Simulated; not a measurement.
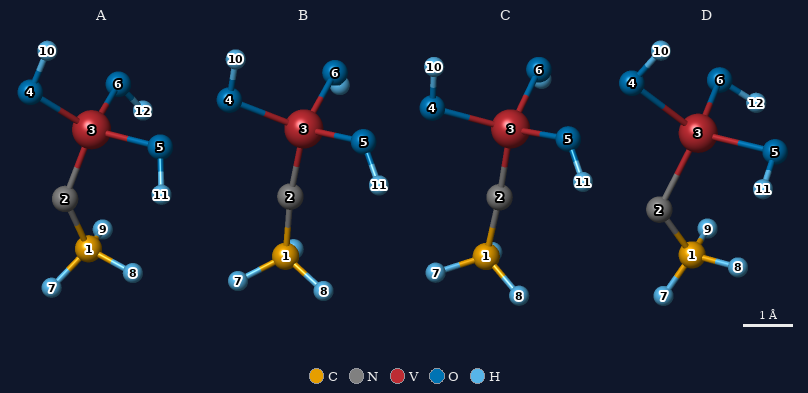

4 geometries from one relaxation of CH6NO3V (coarse preliminary run), in shuffled order. The picture is a ball-and-stick view, seen from a free direction.

The start comes from a force field.

All numbers below come from RKS PBE-D4/def2-SVP. Set-up: force threshold 0.03 eV/Å; at most 200 steps.

Put them in the order of the run, from the start to the converged end.

Answer. D, A, B, C. They are steps 0, 2, 5, 13, at +266.2 kJ/mol, +50.9 kJ/mol, +3.97 kJ/mol relative to the last. N2 moves most after the best rigid fit: 0.92 Å. By element the largest moves are N 0.92 Å, H 0.83 Å, O 0.68 Å, V 0.32 Å, C 0.09 Å. Near-neighbour distances that change, for instance: V3–O4 2.060 → 1.799 Å, N2–V3 1.857 → 1.627 Å, V3–O6 1.976 → 1.783 Å, V3–O5 1.948 → 1.783 Å. Among the angles between lasting bonds that change: C1–N2–V3 121.8° → 176.8°, V3–O5–H11 104.1° → 121.0°, V3–O4–H10 98.7° → 110.7°. Among other motions, groups turn about V3–O6 by about 80°, V3–O5 by about 30°. Over 10 accepted moves (13 points after the start) the energy falls by 266.2 kJ/mol. The largest force component goes from 4.2 to 0.02 eV/Å. The line search rejected the trial steps at points 7, 10, 12 of the run, counted from 0. The run took 30 s on 4 threads of Arm Neoverse V1, on a shared host.
